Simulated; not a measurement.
# C2H2CuFN: one change and its effect

System: C2H2CuFN, charge +1.
Method of run 1: RHF/def2-TZVP.

Text and figures count atoms from 1; the logs count them from 0 in places.

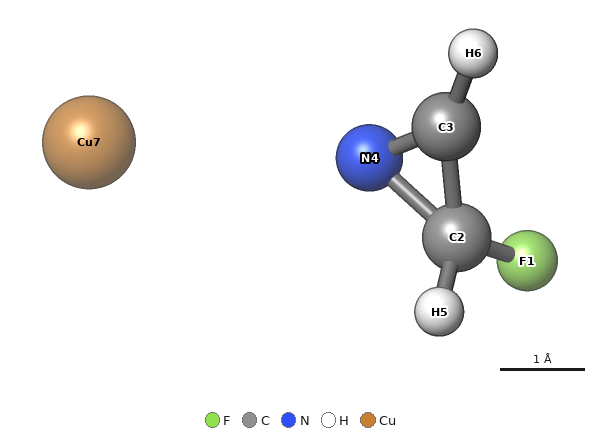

**Figure 1.** The structure as given in the input (ball-and-stick view, seen at a tilt; atoms are numbered from 1 in the order of the input). Sticks mark near contacts.

**Input file, run 1**
```yaml
crystal:
  periodic: [false, false, false]
  atoms:
    - { symbol: F, position_ang: [1.433601, -0.025675, -0.23205] }
    - { symbol: C, position_ang: [0.286181, 0.055183, 0.464197] }
    - { symbol: C, position_ang: [-0.863417, 0.603051, -0.144398] }
    - { symbol: "N", position_ang: [-0.856365, -0.632559, -0.087749] }
    - { symbol: H, position_ang: [0.487838, 0.013334, 1.516965] }
    - { symbol: H, position_ang: [-1.47126, 1.399201, -0.522555] }
    - { symbol: Cu, position_ang: [-2.52, -3.78, 0.0] }
total_charge: 1
basis:
  gaussian: { orbitals: def2-TZVP }
hamiltonian:
  xc: hf
output:
  forces: true
```

Launched with:
```bash
dft run input.yaml --threads 1 --pin off --max-ram 2560MiB --backend cpu --events-out ev --progress --plain --runs-dir out
```

Hardware: 1 thread of Arm Neoverse V2, 112 GiB of memory available, shared host.

**Output (run 1)**
```
Engine: dft, aarch64-unknown-linux-gnu
Functional definition: HF
  exchange = exact_x
  correlation = 0
1616 factors; their error is unknown
mean field evaluation 1: about -50860.1934 eV, gradient 1.1e2 eV
mean field evaluation 2: about -50855.0464 eV, gradient 1.6e2 eV
mean field evaluation 4: about -50871.3843 eV, gradient 3.1e0 eV
mean field evaluation 8: about -50871.4062 eV, gradient 1.0e-1 eV
mean field evaluation 16: about -50871.7590 eV, gradient 1.1e-2 eV
mean field -50871.75901682 eV, -1869.5026617514 hartree, gradient 9.1e-6 eV, S^2 0.000000; 0 other end points of the search recorded, 0 dependent functions left out
the calculation of the forces begins
reference -50871.75901682 eV, -1869.5026617514 hartree; 29, 29 occupied and 152, 152 virtual orbitals, 1616 factors
Total energy: -50871.75901682 eV, -1869.5026617514 hartree
Atom 0 at     1.433601    -0.025675    -0.232050 Å, force    -0.425015    -0.015265     0.152957 eV/Å
Atom 1 at     0.286181     0.055183     0.464197 Å, force     0.613138    -0.054600    -0.070732 eV/Å
Atom 2 at    -0.863417     0.603051    -0.144398 Å, force    -0.086309     0.164754    -0.109970 eV/Å
Atom 3 at    -0.856365    -0.632559    -0.087749 Å, force    -0.272747    -0.521368     0.071031 eV/Å
Atom 4 at     0.487838     0.013334     1.516965 Å, force    -0.043135     0.066499    -0.001411 eV/Å
Atom 5 at    -1.471260     1.399201    -0.522555 Å, force     0.016308     0.045703     0.007330 eV/Å
Atom 6 at    -2.520000    -3.780000     0.000000 Å, force     0.197759     0.314277    -0.049204 eV/Å
Dipole moment:    -1.449816    -1.208242     0.210963 e Å
```

Run 2 used a changed input.

**The two runs side by side**

| quantity | run 1 | run 2 |
| --- | --- | --- |
| outcome | converged | converged |
| total energy (hartree) | −1869.502662 | −1869.473435 |
| largest force (eV/Å) | 0.620 | 6.047 |
| basis functions | 181 | 181 |
| wall time (shared host) | 6.6 s | 7.3 s |

Which change of the input explains these differences?

The change (lines with − go, lines with + come):
```diff
-    - { symbol: Cu, position_ang: [-2.52, -3.78, 0.0] }
+    - { symbol: Cu, position_ang: [2.52, 1.26, 0.0] }
```

With the same method and basis, run 2 lies 18.3 kcal/mol higher. The largest force goes from 0.620 to 6.047 eV/Å.

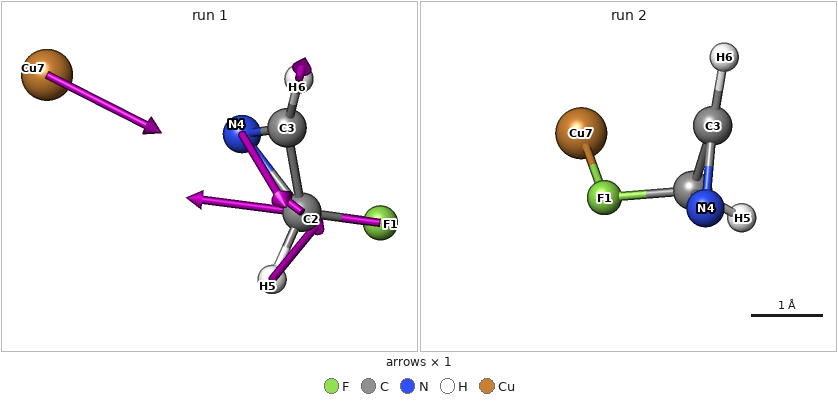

**Figure 2.** The two input geometries at one scale (ball-and-stick view, seen at a tilt). The pink arrows on the first give the shifts of the atoms after the best rigid fit, at true length. The largest move after the best rigid fit is that of F1, 2.80 Å. Largest moves by element: F 2.80 Å, N 1.93 Å, Cu 1.86 Å, H 1.66 Å, C 0.57 Å. Among the contacts that change: F1–Cu7 5.457 → 1.699 Å.

**Output (run 2)**
```
Engine: dft, aarch64-unknown-linux-gnu
Functional definition: HF
  exchange = exact_x
  correlation = 0
1616 factors; their error is unknown
mean field evaluation 1: about -50859.4433 eV, gradient 1.1e2 eV
mean field evaluation 2: about -50850.7467 eV, gradient 1.7e2 eV
mean field evaluation 4: about -50870.5789 eV, gradient 3.7e0 eV
mean field evaluation 8: about -50870.6104 eV, gradient 1.3e-1 eV
mean field evaluation 16: about -50870.9637 eV, gradient 1.1e-2 eV
mean field -50870.96371671 eV, -1869.4734350113 hartree, gradient 1.6e-5 eV, S^2 0.000000; 0 other end points of the search recorded, 0 dependent functions left out
the calculation of the forces begins
reference -50870.96371671 eV, -1869.4734350113 hartree; 29, 29 occupied and 152, 152 virtual orbitals, 1616 factors
Total energy: -50870.96371671 eV, -1869.4734350113 hartree
Atom 0 at     1.433601    -0.025675    -0.232050 Å, force    -1.433717    -4.127243    -1.866241 eV/Å
Atom 1 at     0.286181     0.055183     0.464197 Å, force    -3.431975    -0.321318     1.371219 eV/Å
Atom 2 at    -0.863417     0.603051    -0.144398 Å, force    -0.151623    -0.267229    -0.311629 eV/Å
Atom 3 at    -0.856365    -0.632559    -0.087749 Å, force     0.621142     0.400964     0.204525 eV/Å
Atom 4 at     0.487838     0.013334     1.516965 Å, force     0.217289    -0.117561    -0.008683 eV/Å
Atom 5 at    -1.471260     1.399201    -0.522555 Å, force     0.005226     0.089884     0.078180 eV/Å
Atom 6 at     2.520000     1.260000     0.000000 Å, force     4.173658     4.342504     0.532631 eV/Å
Dipole moment:     0.499494     0.915656     0.183496 e Å
```
